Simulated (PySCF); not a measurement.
# C$_{6}$H$_{7}$O$_{3}$P (SMILES COC(=O)c1ocpc1C): what the fields show

```xyz
17

C     3.1427   -0.0643   -0.0170
O     1.8679    0.5531    0.0603
C     0.8150   -0.2703   -0.0370
O     0.9061   -1.4659   -0.1835
C    -0.4537    0.4605    0.0574
O    -0.4087    1.7944    0.2180
C    -1.6294    2.3132    0.2828
P    -2.9345    1.2096    0.1528
C    -1.7205   -0.0745   -0.0041
C    -2.0297   -1.5195   -0.1777
H     3.2600   -0.5761   -0.9745
H     3.2599   -0.7949    0.7861
H     3.8718    0.7353    0.0827
H    -1.6670    3.3819    0.4109
H    -1.5902   -2.0995    0.6323
H    -1.5918   -1.8906   -1.1030
H    -3.1051   -1.6804   -0.1961
```

Geometry: GFN2-xTB.

Theory: PySCF 2.14.0, PBE0/pcSseg-1, SCF density, gas phase, non-relativistic.

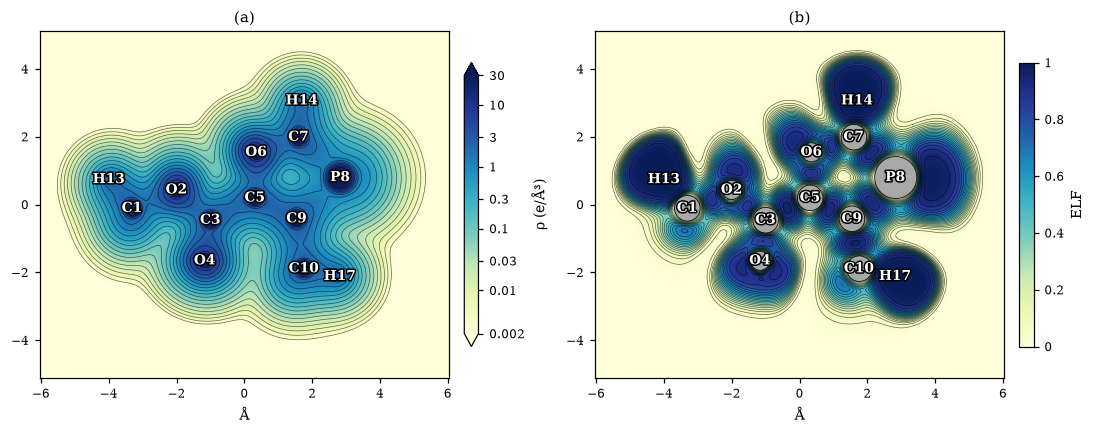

Figure 1. (a) electron density; (b) electron localisation function on the plane of atoms O6, C7 and P8. Grey discs cover the atomic cores in the ELF map.

### What does the map show?

The plane passes through C, O, P and H nuclei. C–O (1.21 Å): ρ at the midpoint is about 3.3 e/Å³; the ELF peaks at about 0.85 between the atoms (a multiple bond). C–C (1.38 Å): ρ at the midpoint is about 2.1 e/Å³; the ELF peaks at about 0.95 between the atoms, as expected for localised, covalent bonding. C–P (1.71 Å): the density is about 1.3 e/Å³ at the midpoint; the ELF peaks at about 0.95 between the atoms, as expected for a covalent bond. C–H (1.08 Å): ρ is about 2.1 e/Å³ halfway; the ELF climbs to about 1 towards the hydrogen, as it does in any bond to H (a covalent bond by its length). C–O (1.33 Å): ρ at the midpoint is about 2.5 e/Å³; the ELF peaks at about 0.90 between the atoms (a polar covalent bond). The ELF also peaks beside O4, P8, O2 and O6, away from the bonds: lone-pair regions.

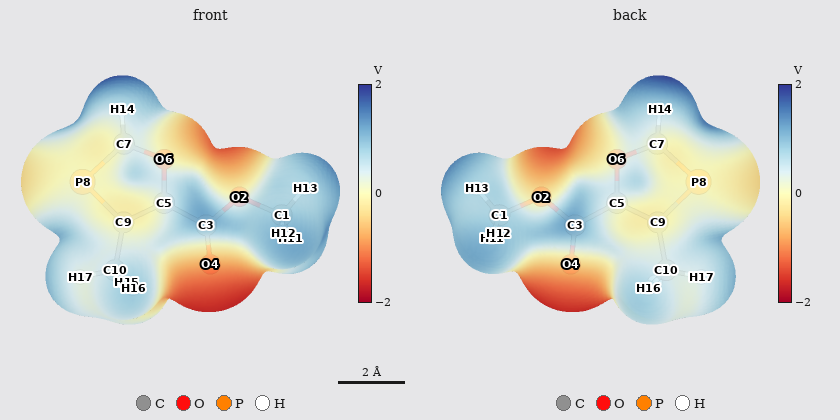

Figure 2. The electrostatic potential painted on the density surface at 0.004 e/bohr³, seen from the front and from behind; the colour scale runs from red (negative) to blue (positive).

### Where is the surface potential most negative and most positive?

The most negative region (about −1.7 V) lies over O4, the most positive (about +1.8 V) over H14. O4 is a likely acceptor of a hydrogen bond.

The PBE0/pcSseg-1 NMR shielding run behind this (17 atoms in its input) took 38 s of wall time on one thread of Arm Neoverse V2, with a peak memory of 0.94 GiB. The host was shared with other jobs.
